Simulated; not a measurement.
## TiF3: geometry relaxation

TiF3, multiplicity 2, computed with wB97X-V/def2-SVP, UKS.

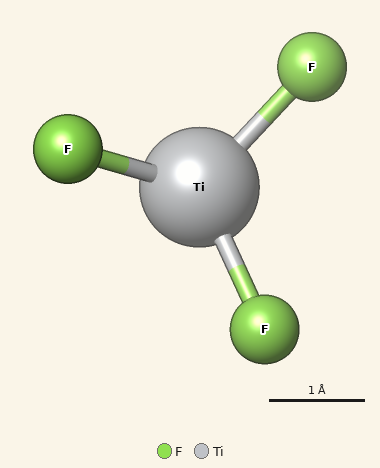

*The input geometry (ball-and-stick view, seen at a tilt). Sticks mark near contacts.*

### Key numbers

| quantity | value |
| --- | --- |
| outcome | converged |
| total energy | −1148.620781 hartree |
| basis functions | 73 |
| largest force | 0.001 eV/Å |
| ⟨S²⟩ | 0.752 |
| SCF solution under orbital rotations | stable |
| dipole moment | 0.00 D |
| hardware | 1 thread of Arm Neoverse V2, 24 GiB of memory available, shared host |
| wall time | 2 min |
| peak memory | 0.34 GiB |

### Input
```yaml
crystal:
  periodic: [false, false, false]
  atoms:
    - {symbol: F, position_ang: [0.175050, -0.756690, 1.556510]}
    - {symbol: Ti, position_ang: [-0.000010, 0.000040, 0.000020]}
    - {symbol: F, position_ang: [-0.427660, -1.200750, -1.183680]}
    - {symbol: F, position_ang: [1.502740, 0.750380, -0.452370]}
basis:
  gaussian:
    orbitals: def2-SVP
magnetization:
  spin_polarized: true
  initial_magnetization: 1
hamiltonian:
  xc: {name: wB97X-V}
relax: {}
```

Run as:
```bash
dft run molecule.yaml --threads 1 --pin off --max-ram 3480MiB --events-out events.jsonl --progress --plain --runs-dir runs
```

### What the program printed
```
The last accepted step is kept in runs//last_step.txt (removed where the run ends without a failure and the disk answers)
Functional definition: wB97X-V
  name "wB97X-V"
  parameter omega = 0.3/bohr
  parameter cx = 0.167
  parameter cx1 = 0.603
  parameter cx2 = 1.194
  parameter css0 = 0.556
  parameter css1 = -0.257
  parameter cos0 = 1.219
  parameter cos1 = -1.850
  parameter b = 6.0
  parameter c = 0.01
  exchange = spin_sum(e_x_unif_sr(omega)*poly(b97_u_x, 1 - cx, cx1, cx2)) + cx*exact_x_sr(omega) + exact_x_lr(omega)
  correlation = spin_sum(e_c_pw_same_spin*poly(b97_u_same, css0, css1))
      + integral(e_c_pw_opposite_spin*poly(b97_u_opposite, cos0, cos1)) + vv10(b, c)
812 factors; integrals over basis functions are off by at most 1.2e-4 eV
171 factors; integrals over basis functions are off by at most 9.9e-7 eV
mean field evaluation 1: about -31244.9049 eV, gradient 4.7e1 eV
mean field evaluation 2: about -31173.7530 eV, gradient 1.7e2 eV
mean field evaluation 4: about -31255.0432 eV, gradient 4.6e0 eV
mean field evaluation 8: about -31255.2873 eV, gradient 2.3e-1 eV
mean field evaluation 16: about -31255.2885 eV, gradient 4.4e-4 eV
mean field evaluation 32: about -31254.8925 eV, gradient 3.0e0 eV
mean field -31255.28848603 eV, -1148.6106662661 hartree, gradient 3.4e-6 eV, S^2 0.751522; 4 other end points of the search recorded, 0 dependent functions left out
the calculation of the forces begins
reference -31255.28848142 eV, -1148.6106660966 hartree; 25, 24 occupied and 48, 49 virtual orbitals, 812 factors
relax step   1: F+E_penalty+E_count = -31255.28848603 eV  Δ(F+E_penalty+E_count) = +0.000e0 eV  max|allowed force component| = 5.564e-1 eV/Å  Δτ_max = 0.0000 Å  (104 SCF iters, accepted)
these checks for a lower state are left out or cut short: starts, cluster_reference, orbital_swaps, neighbouring_geometries, increment
812 factors; integrals over basis functions are off by at most 1.2e-4 eV
171 factors; integrals over basis functions are off by at most 1.2e-6 eV
mean field -31255.46935476 eV, -1148.6173130695 hartree, gradient 1.8e-5 eV, S^2 0.751542; 0 other end points of the search recorded, 0 dependent functions left out
the calculation of the forces begins
reference -31255.46935019 eV, -1148.6173129016 hartree; 25, 24 occupied and 48, 49 virtual orbitals, 812 factors
relax step   2: F+E_penalty+E_count = -31255.46935476 eV  Δ(F+E_penalty+E_count) = -1.809e-1 eV  max|allowed force component| = 4.603e-1 eV/Å  Δτ_max = 0.1356 Å  (53 SCF iters, accepted)
these checks for a lower state are left out or cut short: starts, cluster_reference, orbital_swaps, neighbouring_geometries, increment
812 factors; integrals over basis functions are off by at most 1.8e-4 eV
171 factors; integrals over basis functions are off by at most 1.3e-6 eV
mean field -31255.52692048 eV, -1148.6194285704 hartree, gradient 2.3e-5 eV, S^2 0.751456; 0 other end points of the search recorded, 0 dependent functions left out
the calculation of the forces begins
reference -31255.52691582 eV, -1148.6194283992 hartree; 25, 24 occupied and 48, 49 virtual orbitals, 812 factors
relax step   3: F+E_penalty+E_count = -31255.52692048 eV  Δ(F+E_penalty+E_count) = -5.757e-2 eV  max|allowed force component| = 8.072e-1 eV/Å  Δτ_max = 0.2000 Å  (53 SCF iters, accepted)
these checks for a lower state are left out or cut short: starts, cluster_reference, orbital_swaps, neighbouring_geometries, increment
812 factors; integrals over basis functions are off by at most 1.6e-4 eV
171 factors; integrals over basis functions are off by at most 1.3e-6 eV
mean field -31255.56369081 eV, -1148.6207798554 hartree, gradient 1.9e-5 eV, S^2 0.751506; 0 other end points of the search recorded, 0 dependent functions left out
the calculation of the forces begins
reference -31255.56368633 eV, -1148.6207796907 hartree; 25, 24 occupied and 48, 49 virtual orbitals, 812 factors
relax step   4: F+E_penalty+E_count = -31255.56369081 eV  Δ(F+E_penalty+E_count) = -3.677e-2 eV  max|allowed force component| = 1.250e-2 eV/Å  Δτ_max = 0.0924 Å  (51 SCF iters, accepted)
these checks for a lower state are left out or cut short: starts, cluster_reference, orbital_swaps, neighbouring_geometries, increment
812 factors; integrals over basis functions are off by at most 1.6e-4 eV
171 factors; integrals over basis functions are off by at most 1.3e-6 eV
mean field evaluation 64: about -31255.5370 eV, gradient 3.3e-1 eV
mean field -31255.56373444 eV, -1148.6207814586 hartree, gradient 1.7e-5 eV, S^2 0.751505; 0 other end points of the search recorded, 0 dependent functions left out
the calculation of the forces begins
reference -31255.56372995 eV, -1148.6207812938 hartree; 25, 24 occupied and 48, 49 virtual orbitals, 812 factors
relax step   5: F+E_penalty+E_count = -31255.56373444 eV  Δ(F+E_penalty+E_count) = -4.362e-5 eV  max|allowed force component| = 4.584e-4 eV/Å  Δτ_max = 0.0063 Å  (52 SCF iters, accepted)
812 factors; integrals over basis functions are off by at most 1.6e-4 eV
171 factors; integrals over basis functions are off by at most 1.3e-6 eV
mean field evaluation 96: about -31255.5637 eV, gradient 1.5e-5 eV
```

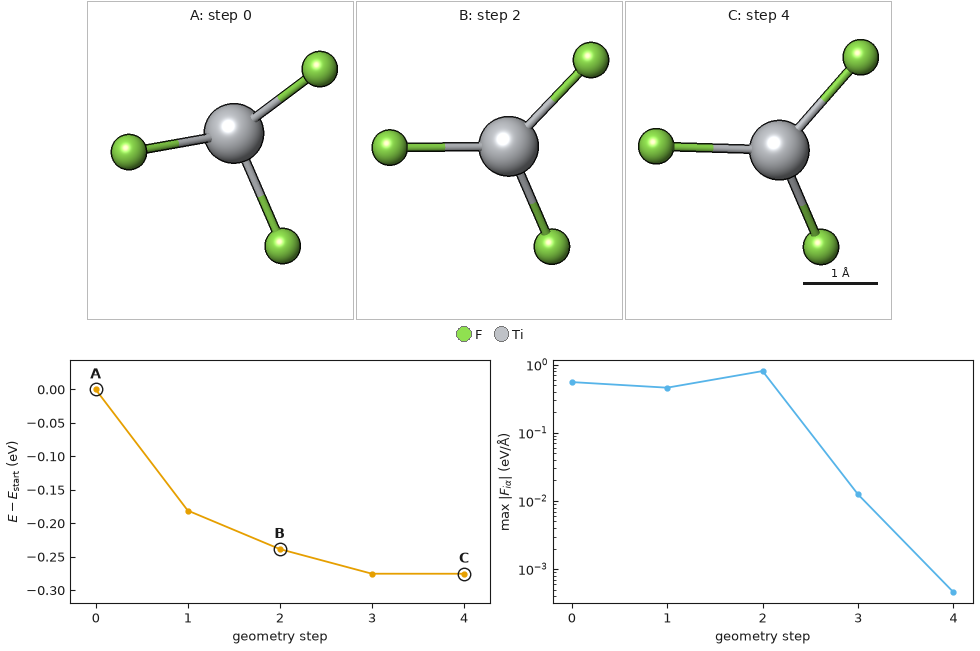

*Frames of the relaxation (ball-and-stick view, seen at a tilt) above the curves, on which the letters mark them (the first geometry is step 0 here and step 1 in the log).*

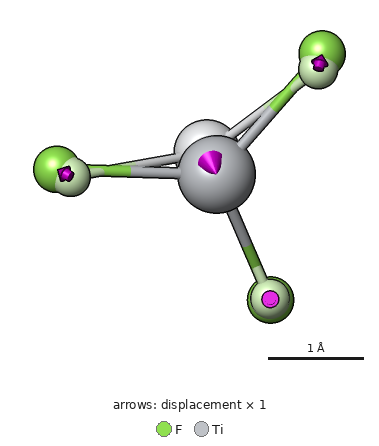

*Start (faint) and end (solid) with the displacements as pink arrows, at true length (ball-and-stick view, seen at a tilt). The two geometries are laid on each other by the best rigid fit.*

Over 4 geometry steps the energy falls by 0.275 eV. Largest force component: 0.56 eV/Å at the start, 0.00046 eV/Å at the end. The atom that moves furthest after the best rigid fit is Ti2 (0.43 Å). By element the largest moves are Ti 0.43 Å, F 0.19 Å. Among the contacts that change: F1–Ti2 1.740 → 1.758 Å. Among the angles that change: F1–Ti2–F3 109.5° → 120.0°. (Atoms are counted from 1 in the order of the input.)

```
mean field -31255.56373444 eV, -1148.6207814586 hartree, gradient 1.7e-5 eV, S^2 0.751505; 5 other end points of the search recorded, 0 dependent functions left out
the calculation of the forces begins
reference -31255.56372995 eV, -1148.6207812938 hartree; 25, 24 occupied and 48, 49 virtual orbitals, 812 factors
Total energy: -31255.56372995 eV, -1148.6207812938 hartree
Atom 0 at     0.053626    -0.681722     1.677154 Å, force    -0.000167     0.000128     0.000106 eV/Å
Atom 1 at     0.312131    -0.301356    -0.019890 Å, force     0.000442    -0.000458    -0.000112 eV/Å
Atom 2 at    -0.592687    -1.157948    -1.260470 Å, force    -0.000160     0.000142     0.000006 eV/Å
Atom 3 at     1.477050     0.934006    -0.476315 Å, force    -0.000115     0.000189    -0.000000 eV/Å
Dipole moment:    -0.000618     0.000622    -0.000019 e Å
```

### Trajectory as extended XYZ (Å, eV, eV/Å), 5 frames, from step=1 to step=5
```
4
Properties=species:S:1:pos:R:3:forces:R:3 step=1 energy=-31255.28849
F     0.1751   -0.7567    1.5565   -0.2590   0.0547   0.5382
Ti    0.0000    0.0000    0.0000    0.5360  -0.5178  -0.0344
F    -0.4277   -1.2007   -1.1837   -0.4599  -0.0933  -0.3737
F     1.5027    0.7504   -0.4524    0.1829   0.5564  -0.1301
4
Properties=species:S:1:pos:R:3:forces:R:3 step=2 energy=-31255.46936
F     0.1320   -0.7408    1.6279   -0.1458   0.1594  -0.0401
Ti    0.0974   -0.0941   -0.0062    0.4603  -0.4446  -0.0293
F    -0.4971   -1.2044   -1.2323   -0.1270   0.1732   0.0462
F     1.5178    0.8322   -0.4689   -0.1875   0.1120   0.0233
4
Properties=species:S:1:pos:R:3:forces:R:3 step=3 energy=-31255.52692
F     0.0815   -0.6983    1.6478   -0.1034  -0.2003   0.8072
Ti    0.2412   -0.2329   -0.0154   -0.0596   0.0582   0.0040
F    -0.5541   -1.1667   -1.2416   -0.4116  -0.4274  -0.5925
F     1.4815    0.8908   -0.4704    0.5746   0.5695  -0.2186
4
Properties=species:S:1:pos:R:3:forces:R:3 step=4 energy=-31255.56369
F     0.0551   -0.6833    1.6774    0.0000   0.0047  -0.0125
Ti    0.3076   -0.2970   -0.0196    0.0058  -0.0056  -0.0006
F    -0.5913   -1.1596   -1.2608    0.0048   0.0082   0.0095
F     1.4788    0.9328   -0.4765   -0.0106  -0.0073   0.0036
4
Properties=species:S:1:pos:R:3:forces:R:3 step=5 energy=-31255.56373
F     0.0536   -0.6817    1.6772   -0.0002   0.0001   0.0001
Ti    0.3121   -0.3014   -0.0199    0.0004  -0.0005  -0.0001
F    -0.5927   -1.1579   -1.2605   -0.0002   0.0001   0.0000
F     1.4770    0.9340   -0.4763   -0.0001   0.0002   0.0000
```
